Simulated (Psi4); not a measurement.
# B3LYP/6-31G(d) (spherical functions) run of C2H6O2 (SMILES OCCO)

Aim: the vertical singlet–triplet gap of C2H6O2 at B3LYP/6-31G* (spherical functions), from 2 runs. 

The calculation is run with Psi4 1.11.

### 1 The system as given

The species is C2H6O2 (10 atoms), meant as a singlet with charge 0. As SMILES, `OCCO`. The coordinates come from a PBE0-D4/def2-TZVP relaxation. This is a higher conformer, about 11 kJ/mol above the lowest found by a separate search.

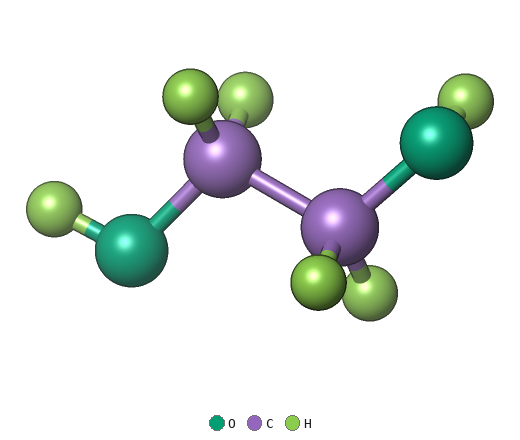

The structure, seen from a chosen angle (oxygen teal, carbon purple, hydrogen green).

### 2 Energy and gradient at B3LYP/6-31G(d) (spherical functions)

c2h6o2.in

```
memory 1.6 GB

molecule geom {
  O     -1.732000     0.054800    -0.233100
  C     -0.380800     0.456800    -0.281400
  C      0.425300    -0.548600     0.513500
  O      1.797400    -0.224600     0.528400
  H     -2.268700     0.718300    -0.670600
  H     -0.233000     1.454800     0.151200
  H     -0.009800     0.482600    -1.318200
  H      0.244000    -1.555600     0.116200
  H      0.091100    -0.540900     1.552900
  H      2.149700    -0.348800    -0.356200
  symmetry c1
  no_reorient
  no_com
}

set reference rks
set puream true
set e_convergence 1e-09
set d_convergence 1e-08
set scf_type pk
set dft_radial_points 99
set dft_spherical_points 590

e, wfn = gradient("b3lyp/6-31G*", return_wfn=True)
oeprop(wfn, "LOWDIN_CHARGES", "MULLIKEN_CHARGES", "MAYER_INDICES")
```

The run is started by

```bash
$ psi4 c2h6o2.in c2h6o2.out -n 1
```

c2h6o2.out:

```text
Psi4 1.11 release

gradient() will perform analytic gradient computation.

   => Loading Basis Set <=

    Name: 6-31G*
    Role: ORBITAL
    Keyword: BASIS

         ---------------------------------------------------------
                                   SCF
                              RKS Reference
                        1 Threads,   1525 MiB Core
         ---------------------------------------------------------

  ==> Geometry <==

    Molecular point group: c1
    Full point group: C1

    Geometry (in Angstrom), charge = 0, multiplicity = 1:

       Center              X                  Y                   Z               Mass
    ------------   -----------------  -----------------  -----------------  -----------------
         O           -1.732000000000     0.054800000000    -0.233100000000    15.994914619570
         C           -0.380800000000     0.456800000000    -0.281400000000    12.000000000000
         C            0.425300000000    -0.548600000000     0.513500000000    12.000000000000
         O            1.797400000000    -0.224600000000     0.528400000000    15.994914619570
         H           -2.268700000000     0.718300000000    -0.670600000000     1.007825032230
         H           -0.233000000000     1.454800000000     0.151200000000     1.007825032230
         H           -0.009800000000     0.482600000000    -1.318200000000     1.007825032230
         H            0.244000000000    -1.555600000000     0.116200000000     1.007825032230
         H            0.091100000000    -0.540900000000     1.552900000000     1.007825032230
         H            2.149700000000    -0.348800000000    -0.356200000000     1.007825032230

  Running in c1 symmetry.

  Rotational constants: A =      0.96315  B =      0.13275  C =      0.12350 [cm^-1]
  Rotational constants: A =  28874.40950  B =   3979.68272  C =   3702.33778 [MHz]
  Nuclear repulsion =  130.713669437011305

  Charge       = 0
  Multiplicity = 1
  Electrons    = 34
  Nalpha       = 17
  Nbeta        = 17

  ==> Algorithm <==

  SCF Algorithm Type is PK.
  DIIS enabled.
  MOM disabled.
  Fractional occupation disabled.
  Guess Type is SAD.
  Energy threshold   = 1.00e-09
  Density threshold  = 1.00e-08
  Integral threshold = 1.00e-12

  ==> Primary Basis <==

  Basis Set: 6-31G*
    Blend: 6-31G*
    Number of shells: 36
    Number of basis functions: 68
    Number of Cartesian functions: 72
    Spherical Harmonics?: true
    Max angular momentum: 2

  ==> DFT Potential <==

   => LibXC <=

    Version 7.1.2

   => Composite Functional: B3LYP <=

    B3LYP Hyb-GGA Exchange-Correlation Functional

    Deriv               =              1
    GGA                 =           TRUE
    Meta                =          FALSE

    Exchange Hybrid     =           TRUE
    MP2 Hybrid          =          FALSE

   => Exchange Functionals <=

    0.0800   Slater exchange
    0.7200         Becke 88

   => Exact (HF) Exchange <=

    0.2000               HF

   => Correlation Functionals <=

    0.1900   Vosko, Wilk & Nusair (VWN5_RPA)
    0.8100   Lee, Yang & Parr

   => LibXC Density Thresholds  <==

    XC_HYB_GGA_XC_B3LYP:  1.00E-15

   => Molecular Quadrature <=

    Radial Scheme          =       TREUTLER
    Pruning Scheme         =           NONE
    Nuclear Scheme         =       TREUTLER

    Blocking Scheme        =         OCTREE
    BS radius alpha        =              1
    Pruning alpha          =              1
    Radial Points          =             99
    Spherical Points       =            590
    Total Points           =         548665
    Total Blocks           =           3923
    Max Points             =            256
    Max Functions          =             67
    Weights Tolerance      =       1.00E-15

  ==> Integral Setup <==

  Using in-core PK algorithm.
   Calculation information:
      Number of atoms:                  10
      Number of AO shells:              36
      Number of primitives:             84
      Number of atomic orbitals:        72
      Number of basis functions:        68

      Integral cutoff                 1.00e-12
      Number of threads:                 1

  Performing in-core PK
  Using 5506062 doubles for integral storage.
  We computed 211458 shell quartets total.
  Whereas there are 222111 unique shell quartets.

  ==> DiskJK: Disk-Based J/K Matrices <==

    J tasked:                  Yes
    K tasked:                  Yes
    wK tasked:                  No
    Memory [MiB]:              183
    Schwarz Cutoff:          1E-12

  Cached 100.0% of DFT collocation blocks in 0.939 [GiB].

  Minimum eigenvalue in the overlap matrix is 5.5221067111E-03.
  Reciprocal condition number of the overlap matrix is 1.1147534257E-03.
    Using symmetric orthogonalization.

  ==> Pre-Iterations <==

  SCF Guess: Superposition of Atomic Densities via on-the-fly atomic UHF (no occupation information).

   -------------------------
    Irrep   Nso     Nmo
   -------------------------
     A         68      68
   -------------------------
    Total      68      68
   -------------------------

  ==> Iterations <==

                        Total Energy        Delta E     RMS |[F,P]|

   @RKS iter SAD:  -229.70705058186917   -2.29707e+02   0.00000e+00
   @RKS iter   1:  -229.96246340317842   -2.55413e-01   1.14823e-02 DIIS/ADIIS
   @RKS iter   2:  -229.80975632703996    1.52707e-01   1.49432e-02 DIIS/ADIIS
   @RKS iter   3:  -230.22843955718983   -4.18683e-01   1.17085e-03 DIIS/ADIIS
   @RKS iter   4:  -230.23070081939545   -2.26126e-03   5.34149e-04 DIIS/ADIIS
   @RKS iter   5:  -230.23126372786700   -5.62908e-04   4.76172e-05 DIIS
   @RKS iter   6:  -230.23126805404863   -4.32618e-06   5.44604e-06 DIIS
   @RKS iter   7:  -230.23126811205950   -5.80109e-08   1.21759e-06 DIIS
   @RKS iter   8:  -230.23126811488532   -2.82583e-09   4.47781e-07 DIIS
   @RKS iter   9:  -230.23126811531279   -4.27463e-10   7.78430e-08 DIIS
   @RKS iter  10:  -230.23126811532487   -1.20792e-11   2.05482e-08 DIIS
   @RKS iter  11:  -230.23126811532558   -7.10543e-13   1.08232e-08 DIIS
   @RKS iter  12:  -230.23126811532572   -1.42109e-13   7.60129e-10 DIIS
  Energy and wave function converged.

  ==> Post-Iterations <==

   Electrons on quadrature grid:
      Ntotal   =   34.0000007048 ; deviation = 7.048e-07

    Orbital Energies [Eh]
    ---------------------

    Doubly Occupied:

       1A    -19.138372     2A    -19.136383     3A    -10.221728
       4A    -10.217340     5A     -1.027319     6A     -1.015876
       7A     -0.734957     8A     -0.617686     9A     -0.528764
      10A     -0.497070    11A     -0.458522    12A     -0.426839
      13A     -0.395360    14A     -0.345029    15A     -0.323286
      16A     -0.270733    17A     -0.267249

    Virtual:

      18A      0.065517    19A      0.079120    20A      0.139897
      21A      0.154726    22A      0.158848    23A      0.204708
      24A      0.206111    25A      0.250684    26A      0.268208
      27A      0.527041    28A      0.571423    29A      0.577485
      30A      0.588478    31A      0.658961    32A      0.715232
      33A      0.799454    34A      0.803847    35A      0.846587
      36A      0.867532    37A      0.883616    38A      0.906841
      39A      0.968080    40A      0.987948    41A      0.990982
      42A      1.034890    43A      1.069108    44A      1.140053
      45A      1.235814    46A      1.378770    47A      1.456965
      48A      1.481511    49A      1.628256    50A      1.651227
      51A      1.713113    52A      1.728927    53A      1.821671
      54A      1.842233    55A      1.957586    56A      2.017409
      57A      2.068357    58A      2.085957    59A      2.164837
      60A      2.276957    61A      2.323291    62A      2.427912
      63A      2.467813    64A      2.487878    65A      2.569127
      66A      2.620994    67A      2.869731    68A      2.885521

    Final Occupation by Irrep:
              A
    DOCC [    17 ]
    NA   [    17 ]
    NB   [    17 ]

  @RKS Final Energy:  -230.23126811532572

   => Energetics <=

    Nuclear Repulsion Energy =            130.7136694370113048
    One-Electron Energy =                -573.0103402265000341
    Two-Electron Energy =                 236.6179674626692133
    DFT Exchange-Correlation Energy =     -24.5525647885061851
    Empirical Dispersion Energy =           0.0000000000000000
    VV10 Nonlocal Energy =                  0.0000000000000000
    Total Energy =                       -230.2312681153257188

Computation Completed

Properties will be evaluated at   0.000000,   0.000000,   0.000000 [a0]

Properties computed using the SCF density matrix

 Multipole Moments:

 ------------------------------------------------------------------------------------
     Multipole            Electronic (a.u.)      Nuclear  (a.u.)        Total (a.u.)
 ------------------------------------------------------------------------------------

 L = 1.  Multiply by 2.5417464519 to convert [e a0] to [Debye]
 Dipole X            :         -1.6013504            1.4428059           -0.1585445
 Dipole Y            :          3.5675725           -3.2102667            0.3573058
 Dipole Z            :         -6.9054902            6.1043823           -0.8011079
 Magnitude           :                                                    0.8913908

 ------------------------------------------------------------------------------------

	total time  =         13 seconds =       0.22 minutes

         ------------------------------------------------------------
                                   SCF GRAD
         ------------------------------------------------------------

  ==> Geometry <==

    Molecular point group: c1
    Full point group: C1

    Geometry (in Angstrom), charge = 0, multiplicity = 1:

       Center              X                  Y                   Z               Mass
    ------------   -----------------  -----------------  -----------------  -----------------
         O           -1.732000000000     0.054800000000    -0.233100000000    15.994914619570
         C           -0.380800000000     0.456800000000    -0.281400000000    12.000000000000
         C            0.425300000000    -0.548600000000     0.513500000000    12.000000000000
         O            1.797400000000    -0.224600000000     0.528400000000    15.994914619570
         H           -2.268700000000     0.718300000000    -0.670600000000     1.007825032230
         H           -0.233000000000     1.454800000000     0.151200000000     1.007825032230
         H           -0.009800000000     0.482600000000    -1.318200000000     1.007825032230
         H            0.244000000000    -1.555600000000     0.116200000000     1.007825032230
         H            0.091100000000    -0.540900000000     1.552900000000     1.007825032230
         H            2.149700000000    -0.348800000000    -0.356200000000     1.007825032230

  Nuclear repulsion =  130.713669437011305

  ==> Basis Set <==

  Basis Set: 6-31G*
    Blend: 6-31G*
    Number of shells: 36
    Number of basis functions: 68
    Number of Cartesian functions: 72
    Spherical Harmonics?: true
    Max angular momentum: 2

  ==> DirectJKGrad: Integral-Direct SCF Gradients <==

    Gradient:                    1
    J tasked:                  Yes
    K tasked:                  Yes
    wK tasked:                  No
    Integrals threads:           1
    Schwarz Cutoff:          1E-12

  ==> DFT Potential <==

   => LibXC <=

    Version 7.1.2

   => Composite Functional: B3LYP <=

    B3LYP Hyb-GGA Exchange-Correlation Functional

    Deriv               =              1
    GGA                 =           TRUE
    Meta                =          FALSE

    Exchange Hybrid     =           TRUE
    MP2 Hybrid          =          FALSE

   => Exchange Functionals <=

    0.0800   Slater exchange
    0.7200         Becke 88

   => Exact (HF) Exchange <=

    0.2000               HF

   => Correlation Functionals <=

    0.1900   Vosko, Wilk & Nusair (VWN5_RPA)
    0.8100   Lee, Yang & Parr

   => LibXC Density Thresholds  <==

    XC_HYB_GGA_XC_B3LYP:  1.00E-15

   => Molecular Quadrature <=

    Radial Scheme          =       TREUTLER
    Pruning Scheme         =           NONE
    Nuclear Scheme         =       TREUTLER

    Blocking Scheme        =         OCTREE
    BS radius alpha        =              1
    Pruning alpha          =              1
    Radial Points          =             99
    Spherical Points       =            590
    Total Points           =         548665
    Total Blocks           =           3923
    Max Points             =            256
    Max Functions          =             67
    Weights Tolerance      =       1.00E-15

  -Total Gradient:
     Atom            X                  Y                   Z
    ------   -----------------  -----------------  -----------------
       1        0.002076971172     0.008721337902    -0.004693907766
       2        0.000625801192    -0.004062853576     0.002385385941
       3        0.001121538754     0.004025703360    -0.001601790356
       4       -0.004363973962    -0.003145247977    -0.009460562915
       5        0.004670967206    -0.006365956287     0.004188520363
       6       -0.001070639420    -0.002165563495    -0.000371010181
       7       -0.001651933758    -0.000768213044     0.002195871108
       8        0.001003854975     0.002229445530     0.000510097518
       9        0.000332765120     0.000151010623    -0.001528639131
      10       -0.002748629907     0.001379059274     0.008380910406

	total time  =          3 seconds =       0.05 minutes

Properties will be evaluated at   0.000000,   0.000000,   0.000000 [a0]
OEProp: No title given, name of density matrix used for the following properties is 'SCF density'
  Mulliken Charges: (a.u.)
   Center  Symbol    Alpha    Beta     Spin     Total
       1     O     4.31519  4.31519  0.00000 -0.63038
       2     C     3.01693  3.01693  0.00000 -0.03386
       3     C     3.01490  3.01490  0.00000 -0.02979
       4     O     4.31307  4.31307  0.00000 -0.62614
       5     H     0.29811  0.29811  0.00000  0.40377
       6     H     0.43506  0.43506  0.00000  0.12987
       7     H     0.44891  0.44891  0.00000  0.10217
       8     H     0.43424  0.43424  0.00000  0.13153
       9     H     0.42167  0.42167  0.00000  0.15666
      10     H     0.30192  0.30192  0.00000  0.39615

   Total alpha = 17.00000, Total beta = 17.00000, Total charge = -0.00000

  Lowdin Charges: (a.u.)
   Center  Symbol    Alpha    Beta     Spin     Total
       1     O     4.20704  4.20704  0.00000 -0.41409
       2     C     3.06283  3.06283  0.00000 -0.12565
       3     C     3.05797  3.05797  0.00000 -0.11594
       4     O     4.20283  4.20283  0.00000 -0.40565
       5     H     0.34287  0.34287  0.00000  0.31426
       6     H     0.44636  0.44636  0.00000  0.10729
       7     H     0.45346  0.45346  0.00000  0.09309
       8     H     0.44581  0.44581  0.00000  0.10837
       9     H     0.43562  0.43562  0.00000  0.12877
      10     H     0.34522  0.34522  0.00000  0.30956

  Total alpha = 17.00000, Total beta = 17.00000, Total charge = -0.00000

  Mayer Bond Indices:

  Irrep: 1 Size: 10 x 10

                 1                   2                   3                   4                   5

    1     0.00000000000000     0.95919887659229     0.00039825992245     0.00442331222569     0.78485809007421
    2     0.95919887659229     0.00000000000000     0.99191603765094     0.02747832145151     0.00383835421841
    3     0.00039825992245     0.99191603765094     0.00000000000000     0.96287573910727     0.00731007552730
    4     0.00442331222569     0.02747832145151     0.96287573910727     0.00000000000000     0.00327369741088
    5     0.78485809007421     0.00383835421841     0.00731007552730     0.00327369741088     0.00000000000000
    6     0.00763560301724     0.92742859294956    -0.00899781464731     0.00634879311863    -0.00056359380289
    7     0.00880798241231     0.92909641020632    -0.00888235264838     0.00312302204559    -0.00028836457653
    8     0.00635971998419    -0.01282985924210     0.93250652109474     0.00802279901733     0.00025857181618
    9     0.00549040866317    -0.01086015958787     0.93668258395278    -0.00526849953261     0.00012867953516
   10     0.00129604981077     0.00036827980901     0.00150367361438     0.78764846578793    -0.00002241250620

                 6                   7                   8                   9                  10

    1     0.00763560301724     0.00880798241231     0.00635971998419     0.00549040866317     0.00129604981077
    2     0.92742859294956     0.92909641020632    -0.01282985924210    -0.01086015958787     0.00036827980901
    3    -0.00899781464731    -0.00888235264838     0.93250652109474     0.93668258395278     0.00150367361438
    4     0.00634879311863     0.00312302204559     0.00802279901733    -0.00526849953261     0.78764846578793
    5    -0.00056359380289    -0.00028836457653     0.00025857181618     0.00012867953516    -0.00002241250620
    6     0.00000000000000    -0.01454162122454     0.01111711317586    -0.00024311890528    -0.00005961227740
    7    -0.01454162122454     0.00000000000000    -0.00028307569640     0.01107737738670     0.00417933106962
    8     0.01111711317586    -0.00028307569640     0.00000000000000    -0.01466329638217    -0.00070301873115
    9    -0.00024311890528     0.01107737738670    -0.01466329638217     0.00000000000000     0.01028142723372
   10    -0.00005961227740     0.00417933106962    -0.00070301873115     0.01028142723372     0.00000000000000

  Atomic Valences:

 #  #
 Irrep: 1
      1:    1.778468302702314
      2:    3.815634854048069
      3:    3.815312723574183
      4:    1.797925650632222
      5:    0.798793097696516
      6:    0.928124341403876
      7:    0.932288708974698
      8:    0.929785475036476
      9:    0.932625402363608
     10:    0.804492183810677

    Psi4 run time: 0:00:16.09
```

Wall time 17 s (1 thread of Intel Xeon Platinum 8488C (Sapphire Rapids), shared host); peak memory 1.3 GiB.

[end of part 1 of 2]
